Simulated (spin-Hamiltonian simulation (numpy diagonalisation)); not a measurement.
# Powder EPR of Pb³⁺ at 9.4 GHz

A spin Hamiltonian for Pb³⁺ (an ion with a single 6s electron), solved numerically at 9.4 GHz and averaged over a powder, gives this EPR spectrum. It is a simulation with set parameters, not a fit to a sample.

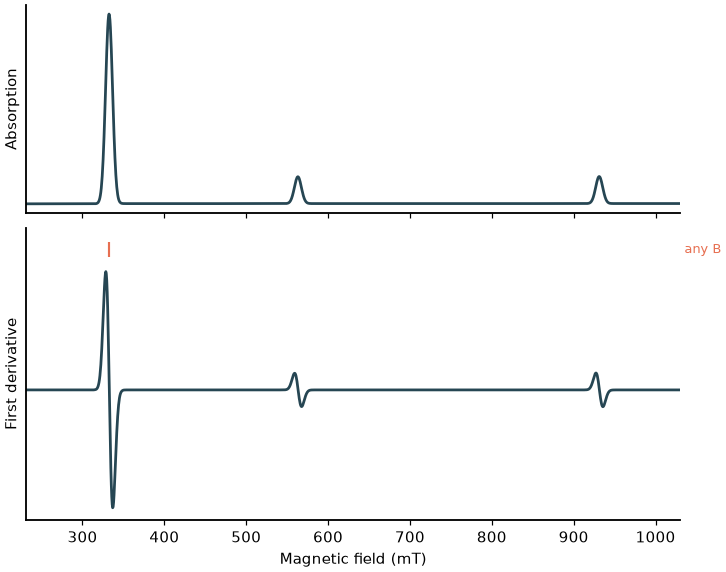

| parameter | value |
| --- | --- |
| electron spin S | 1/2 |
| g along x, y, z | 2.0183, 2.0183, 2.0183 |
| A(²⁰⁷Pb) along x, y, z (MHz) | 42410, 42410, 42410 |
| isotopes | natural (22.1 % ²⁰⁷Pb) |
| microwave frequency (GHz) | 9.4 |
| line width, peak to peak (mT) | 8.5 |

The mark above the curve shows the computed position, which hardly depends on the direction of the field, hyperfine splitting left out. Only 22.1 % of Pb atoms are ²⁰⁷Pb. The hyperfine coupling to ²⁰⁷Pb, 42.4 GHz, is larger than the microwave quantum of 9.4 GHz, so its lines don't lie evenly about the field of 332.8 mT that g alone would give. Within the plot the strongest are computed at 563.4 and 931.4 mT. The strong signal near 333 mT belongs to Pb atoms without a nuclear spin.
